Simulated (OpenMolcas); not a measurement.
# Single-point calculation, with input and output: C2H5F3V (part 3 of 3)

Continued. System: C2H5F3V, multiplicity 2, SMILES C[CH2][V]([F])([F])[F]. Method: HF/ANO-RCC-MB, ROHF, DKH2 (OpenMolcas 26.06). The geometry comes from this level: GFN2-xTB.

Geometry of the input (Å):
```
V  -0.2077  -0.2562  -1.6357
C  -0.2714  -0.4045  0.4764
C  0.5077  0.7259  1.1024
H  0.1547  -1.3825  0.7274
H  -1.3317  -0.3716  0.7522
H  0.4572  0.6556  2.1910
H  1.5600  0.6756  0.8115
H  0.0882  1.6921  0.8096
F  1.3636  -0.5683  -1.7214
F  -1.2372  0.9734  -1.6951
F  -1.0834  -1.7395  -1.8183
```

**Log, continued**
```
++    Natural Bond Order analysis
      ---------------------------
      Based on LoProp computed density
      -------------------------------------------------------------------------------------
      Atom A       Atom B       Bond Order
      -------------------------------------------------------------------------------------
      NBO located      0.944 non-bonded electrons on atom V1
      NBO located      0.971 non-bonded electrons on atom V1
      NBO located      0.983 non-bonded electrons on atom V1
      NBO located      0.997 non-bonded electrons on atom V1
      NBO located      0.998 non-bonded electrons on atom V1
      NBO located      1.000 non-bonded electrons on atom V1
      NBO located      1.000 non-bonded electrons on atom V1
      NBO located      1.000 non-bonded electrons on atom V1
      NBO located      1.000 non-bonded electrons on atom V1
      NBO located      0.996 non-bonded electrons on atom C2
      NBO located      0.996 non-bonded electrons on atom C3
      NBO located      1.000 non-bonded electrons on atom F9
      NBO located      0.972 non-bonded electrons on atom F9
      NBO located      0.955 non-bonded electrons on atom F9
      NBO located      1.000 non-bonded electrons on atom F10
      NBO located      0.953 non-bonded electrons on atom F10
      NBO located      0.965 non-bonded electrons on atom F10
      NBO located      1.000 non-bonded electrons on atom F11
      NBO located      0.983 non-bonded electrons on atom F11
      NBO located      0.971 non-bonded electrons on atom F11
      The remaining   16.137 electrons are to be considered as diffuse
--

++    Molecular orbitals:
      -------------------

      Title: Natural orbitals

      Molecular orbitals for symmetry species 1: a

          Orbital            1         2         3         4         5         6         7         8         9        10
          Energy         -203.1189  -26.2079  -26.2078  -26.1007  -24.4172  -20.3342  -20.3143  -20.3172  -11.3429  -11.3260
          Occ. No.          2.0000    2.0000    2.0000    2.0000    2.0000    2.0000    2.0000    2.0000    2.0000    2.0000

          Orbital           11        12        13        14        15        16        17        18        19        20
          Energy           -3.2692   -1.9982   -2.1794   -2.2648   -1.5372   -1.4628   -1.4740   -0.6086   -0.5943   -0.9373
          Occ. No.          2.0000    2.0000    2.0000    2.0000    2.0000    2.0000    2.0000    2.0000    2.0000    2.0000

          Orbital           21        22        23        24        25        26        27        28        29        30
          Energy           -0.6301   -0.6908   -0.7705   -0.6970   -0.7358   -0.7990   -0.6830   -0.6080   -0.6332   -0.9542
          Occ. No.          2.0000    2.0000    1.9999    1.9999    1.9997    1.9995    1.9994    1.9994    1.9993    1.9992

          Orbital           31        32        33        34        35        36        37        38        39        40
          Energy           -0.7025   -0.7509   -0.4153   -0.1984    0.0292    0.1776    0.1447    0.4649    0.5182    0.4682
          Occ. No.          1.9990    1.9986    1.6911    1.0000    0.3089    0.0014    0.0010    0.0008    0.0007    0.0006

          Orbital           41        42        43        44        45        46        47        48
          Energy            0.2019    0.2558    0.5048    0.4695    0.3526    0.3438    0.5812    0.5650
          Occ. No.          0.0006    0.0005    0.0003    0.0001    0.0001    0.0000    0.0000    0.0000

--

++    Molecular properties:
      ---------------------

      Charge (e):
                      =   -0.0000
      Dipole Moment (debye):
      Origin of the operator (angstrom)=   -0.1824   -0.2429   -1.1571
                   X=  1.0367E+00               Y=  1.7193E+00               Z=  1.0482E+00           Total=  2.2649E+00
      Quadrupole Moment (debye*angstrom):
      Origin of the operator (angstrom)=   -0.1824   -0.2429   -1.1571
                  XX= -5.3240E+01              XY=  3.9448E-01              XZ= -8.7797E-01              YY= -5.2714E+01
                  YZ= -1.6655E+00              ZZ= -4.3252E+01
      In traceless form (debye*angstrom)
                  XX= -5.2573E+00              XY=  5.9172E-01              XZ= -1.3170E+00              YY= -4.4676E+00
                  YZ= -2.4982E+00              ZZ=  9.7250E+00
--

--- Stop Module: scf /rc=_RC_ALL_IS_WELL_ ---
--- Module scf spent 1 second ---

--- Start Module: rasscf ---

                                              &RASSCF

                       available to each process: 1.9 GB of memory, 1 thread

      Header of the ONEINT file:
      --------------------------

      OrdInt status: non-squared

      Cartesian coordinates in angstrom:
      -----------------------------------------------------
      No.  Label        X            Y            Z
      -----------------------------------------------------
       1   V1        -0.20771000  -0.25619000  -1.63568000
       2   C2        -0.27142000  -0.40450000   0.47640000
       3   C3         0.50770000   0.72592000   1.10244000
       4   H4         0.15469000  -1.38254000   0.72741000
       5   H5        -1.33174000  -0.37162000   0.75220000
       6   H6         0.45722000   0.65562000   2.19104000
       7   H7         1.55996000   0.67560000   0.81154000
       8   H8         0.08824000   1.69208000   0.80958000
       9   F9         1.36363000  -0.56829000  -1.72143000
      10   F10       -1.23717000   0.97342000  -1.69514000
      11   F11       -1.08340000  -1.73950000  -1.81835000
      -----------------------------------------------------
      Nuclear repulsion energy =  437.26112587

++    Wave function specifications:
      -----------------------------

      Number of closed shell electrons          66
      Number of electrons in active shells       1
      Max number of holes in RAS1 space          0
      Max nr of electrons in RAS3 space          0
      Number of inactive orbitals               33
      Number of active orbitals                  1
      Number of secondary orbitals              14
      Spin quantum number                      0.5
      State symmetry                             1
--

++    Orbital specifications:
      -----------------------

      Symmetry species                           1
                                                 a
      Frozen orbitals                            0
      Inactive orbitals                         33
      Active orbitals                            1
      RAS1 orbitals                              0
      RAS2 orbitals                              1
      RAS3 orbitals                              0
      Secondary orbitals                        14
      Deleted orbitals                           0
      Number of basis functions                 48
--

++    CI expansion specifications:
      ----------------------------

      Number of CSFs                             1
      Number of determinants                     1
      Number of root(s) required                 1
      Root chosen for geometry opt.              1
      CI root used                               1

      highest root included in the CI            1
      max. size of the explicit Hamiltonian      1
--

++    Optimization specifications:
      ----------------------------

      RASSCF algorithm: Conventional
      Maximum number of macro iterations       200
      Maximum number of SX iterations          100
      Threshold for RASSCF energy            1.000E-08
      Threshold for max MO rotation          1.000E-01
      Threshold for max BLB element          1.000E-04
      Level shift parameter                  5.000E-01
      Make Quasi-Newton update
--

      The MO-coefficients are taken from the file:
      step1.UnaOrb
      Title:UHF natural orbitals

      Total molecular charge    0.00

      ************************************************************************************************************************
      *                                            Wave function control section                                             *
      ************************************************************************************************************************

                                         RASSCF iterations: Energy and convergence statistics
                                         ----------------------------------------------------

          iter iter root      energy       change     param      element    value   shift minimum  type update hh:mm:ss
 Nr of preliminary CI iterations:   1
      Total energies have been shifted. Add                -1000.00 au
        1   1   10    1  -325.31095923    0.00E+00  -1.34E-02   33  43 1 -2.19E-02*  0.26   0.00    SX    NO    0:00:00
        2   1   10    1  -325.31292221   -1.96E-03* -8.81E-03   33  35 1 -1.26E-02*  0.26   0.00    SX    NO    0:00:00
        3   1    9    1  -325.31351114   -5.89E-04* -5.22E-03   33  35 1 -7.55E-03*  0.26   0.00    SX    NO    0:00:00
        4   1    9    1  -325.31371714   -2.06E-04* -3.54E-03   33  35 1 -5.24E-03*  0.26   0.00    SX    NO    0:00:00
        5   1    9    1  -325.31379690   -7.98E-05* -5.23E-03   33  35 1 -3.35E-03*  0.27   2.50    LS   YES    0:00:00
        6   1    8    1  -325.31384992   -5.30E-05* -1.17E-03   32  36 1  8.04E-04*  0.27   1.19    QN   YES    0:00:00
        7   1    8    1  -325.31385507   -5.15E-06*  7.05E-04   33  45 1 -4.73E-04*  0.27   1.51    QN   YES    0:00:00
        8   1    7    1  -325.31385712   -2.06E-06*  4.58E-04   33  42 1 -1.98E-04*  0.27   1.28    QN   YES    0:00:00
        9   1    7    1  -325.31385756   -4.31E-07* -3.70E-04   34  36 1 -1.16E-04*  0.27   1.35    QN   YES    0:00:00
       10   1    7    1  -325.31385770   -1.47E-07* -3.88E-04   34  36 1 -8.00E-05   0.27   1.61    QN   YES    0:00:00
       11   1    6    1  -325.31385779   -8.23E-08* -2.54E-04   33  38 1 -5.13E-05   0.27   1.49    QN   YES    0:00:00
       12   1    6    1  -325.31385782   -3.07E-08*  1.17E-04   33  38 1 -3.60E-05   0.27   1.42    QN   YES    0:00:00
       13   1    5    1  -325.31385783   -9.52E-09   5.25E-05   33  36 1  3.03E-05   0.27   1.46    QN   YES    0:00:00
      Convergence after 13 iterations
       14   1    5    1  -325.31385783   -3.39E-09   5.25E-05   33  36 1  1.83E-05   0.27   1.46    QN   YES    0:00:00

      ************************************************************************************************************************
                                                      Wave function printout:
                       occupation of active orbitals, and spin coupling of open shells (u,d: Spin up or down)
      ************************************************************************************************************************

      Note: transformation to natural orbitals
      has been made, which may change the order of the CSFs.

      printout of CI-coefficients larger than  0.05 for root  1
      energy=   -1325.313858
      conf/sym  1     Coeff  Weight
             1  u   1.00000 1.00000

      Natural orbitals and occupation numbers for root  1
      sym 1:   1.000000

      ************************************************************************************************************************
      *                                                    Final results                                                     *
      ************************************************************************************************************************

++    Final optimization conditions:
      ------------------------------

      Average CI energy                           -1325.31385783
      RASSCF energy for state  1                  -1325.31385783
      Super-CI energy                                -0.00000000
      RASSCF energy change                           -0.00000000
      Max change in MO coefficients              -4.363E-05
      Max non-diagonal density matrix element     5.246E-05
      Maximum BLB matrix element                  1.832E-05
      (orbital pair  33,  36 in symmetry   1)
      Norm of electronic gradient            2.978E-05
--

      Final state energy(ies):
      ------------------------

::    RASSCF root number  1 Total energy:  -1325.31385783
      Von Neumann Entropy (Root   1) =  0.50000

      Mulliken population analysis for root number:  1
      -----------------------------------------------

++    Molecular charges:
      ------------------

      Mulliken charges per centre
      ---------------------------

                V1      C2      C3      H4      H5      H6      H7      H8      F9      F10     F11
      Total   21.3445  6.4103  6.4917  0.8598  0.8605  0.8387  0.8503  0.8536  9.4846  9.4850  9.5210

      N-E      1.6555 -0.4103 -0.4917  0.1402  0.1395  0.1613  0.1497  0.1464 -0.4846 -0.4850 -0.5210

      Total electronic charge=   67.000000

      Total            charge=   -0.000000
--

      Expectation values of various properties for root number:  1
      -----------------------------------------------------------

++    Molecular properties:
      ---------------------

      Charge (e):
                      =   -0.0000
      Dipole Moment (debye):
      Origin of the operator (angstrom)=   -0.1824   -0.2429   -1.1571
                   X=  9.7670E-01               Y=  1.6504E+00               Z= -1.4704E-01           Total=  1.9234E+00
      Quadrupole Moment (debye*angstrom):
      Origin of the operator (angstrom)=   -0.1824   -0.2429   -1.1571
                  XX= -5.3161E+01              XY=  3.0528E-01              XZ= -9.3468E-01              YY= -5.2710E+01
                  YZ= -1.7358E+00              ZZ= -4.4125E+01
      In traceless form (debye*angstrom)
                  XX= -4.7431E+00              XY=  4.5792E-01              XZ= -1.4020E+00              YY= -4.0669E+00
                  YZ= -2.6037E+00              ZZ=  8.8101E+00
--

      Mulliken spin population analysis for root number:  1
      ---------------------------------------------------

++    Molecular charges:
      ------------------

      Mulliken spin population per centre
      ---------------------------

                V1      C2      C3      H4      H5      H6      H7      H8      F9      F10     F11
      Total    0.9328 -0.0002  0.0018  0.0007  0.0005  0.0004 -0.0001 -0.0001  0.0076  0.0074  0.0492

      Total electronic spin=    1.000000
--

      LoProp population analysis for root number:  1
      -----------------------------------------------

++    LoProp analysis:
      ----------------

++    Static properties:
      ------------------

      LoProp Charges per center

                   V1       C2       C3       H4       H5       H6       H7       H8       F9       F10
      Nuclear     23.0000   6.0000   6.0000   1.0000   1.0000   1.0000   1.0000   1.0000   9.0000   9.0000
      Electronic -21.4818  -6.3166  -6.3206  -0.8913  -0.8917  -0.8913  -0.8904  -0.8925  -9.4524  -9.4529

      Total        1.5182  -0.3166  -0.3206   0.1087   0.1083   0.1087   0.1096   0.1075  -0.4524  -0.4529

                   F11
      Nuclear      9.0000
      Electronic  -9.5184

      Total       -0.5184
--

      Natural Bond Order analysis for root number:  1

++    Natural Bond Order analysis
      ---------------------------
      Based on LoProp computed density
      -------------------------------------------------------------------------------------
      Atom A       Atom B       Bond Order
      -------------------------------------------------------------------------------------
      NBO located      0.945 non-bonded electrons on atom V1
      NBO located      0.972 non-bonded electrons on atom V1
      NBO located      0.984 non-bonded electrons on atom V1
      NBO located      1.008 non-bonded electrons on atom V1
      NBO located      0.998 non-bonded electrons on atom V1
      NBO located      1.000 non-bonded electrons on atom V1
      NBO located      1.000 non-bonded electrons on atom V1
      NBO located      1.000 non-bonded electrons on atom V1
      NBO located      1.000 non-bonded electrons on atom V1
      NBO located      0.996 non-bonded electrons on atom C2
      NBO located      0.996 non-bonded electrons on atom C3
      NBO located      1.000 non-bonded electrons on atom F9
      NBO located      0.954 non-bonded electrons on atom F9
      NBO located      0.972 non-bonded electrons on atom F9
      NBO located      1.000 non-bonded electrons on atom F10
      NBO located      0.969 non-bonded electrons on atom F10
      NBO located      0.954 non-bonded electrons on atom F10
      NBO located      1.000 non-bonded electrons on atom F11
      NBO located      0.988 non-bonded electrons on atom F11
      NBO located      0.970 non-bonded electrons on atom F11
      The remaining   16.227 electrons are to be considered as diffuse
--

--

      Canonical orbitals are written to the RASORB file
      Natural orbitals for root   1 are written to the RASORB.1 file
      Spin density orbitals for root   1 are written to the SPDORB.1 file

--- Stop Module: rasscf /rc=_RC_ALL_IS_WELL_ ---

.##################.
.# Happy landing! #.
.##################.

    Timing: Wall=10.54 User=9.52 System=0.83
```

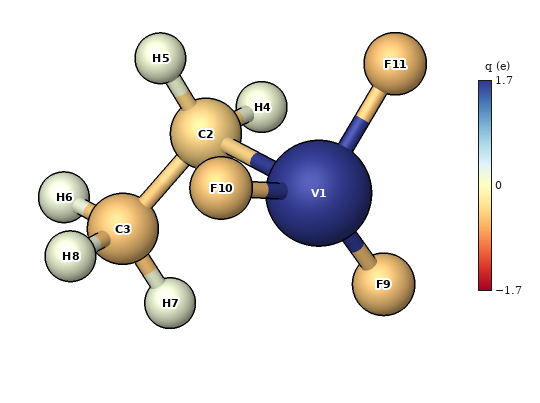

**Figure 1.** Mulliken charges, as the colour of each atom (ball-and-stick view, seen at a tilt; atoms are numbered from 1 in the order of the input; Mulliken charges depend strongly on the basis). By element: V +1.66, C −0.49 to −0.41, H +0.14 to +0.16 and F −0.52 to −0.48 e.

**Results in brief**

| quantity | value |
| --- | --- |
| outcome | converged |
| total energy | −1325.313858 hartree |
| basis functions | 48 |
| dipole moment | 1.92 debye |
| hardware | 1 thread of INTEL XEON PLATINUM @ 2.10GHz (Emerald Rapids), 24 GiB of memory available, shared host |
| wall time | 11 s |
| peak memory | 0.41 GiB |
